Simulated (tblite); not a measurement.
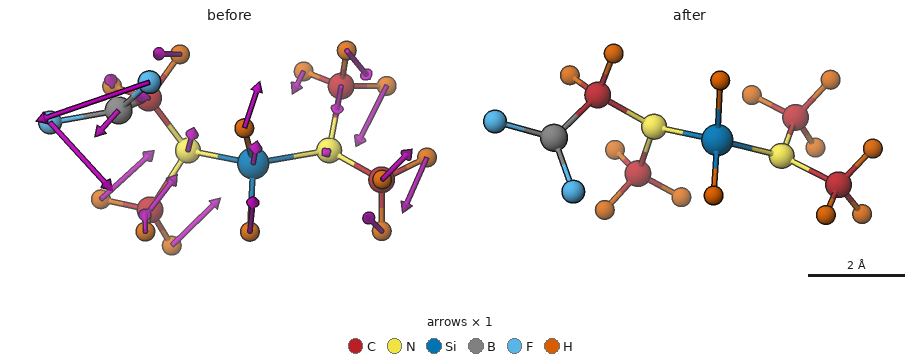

The structure of C$_{4}$H$_{13}$BF$_{2}$N$_{2}$Si before (left) and after (right) a relaxation, at one scale. The purple arrows give the displacements, at their true length.

The picture is a ball-and-stick view, seen face on.

All numbers below come from tblite 0.8.0, GFN2-xTB geometry optimisation, gas phase. 

Summarise the run.

Answer. After 262 geometry steps the energy has fallen by 1.726 eV. An F atom moves most after the best rigid fit: 2.62 Å. Largest moves by element: F 2.62 Å, H 1.75 Å, C 1.03 Å, B 0.77 Å, N 0.76 Å, Si 0.68 Å. Some distances before and after: B–F 1.454 → 1.316 Å, N–Si 1.817 → 1.723 Å, N–Si 1.773 → 1.718 Å, C–H 1.132 → 1.095 Å. Bond angles that change, for instance: Si–N–C 107.4° → 120.3°, N–Si–H 105.2° → 117.9°, Si–N–C 107.8° → 117.9°. Among other motions, groups turn about C–N by about 40°, C–N by about 35°, C–N by about 20°.

Run time: the GFN2-xTB geometry optimisation behind this (23 atoms in its input) took 4.8 s (wall time) on one thread of Arm Neoverse N1, with a peak memory of 0.19 GiB. The host was shared, so the time is rough.
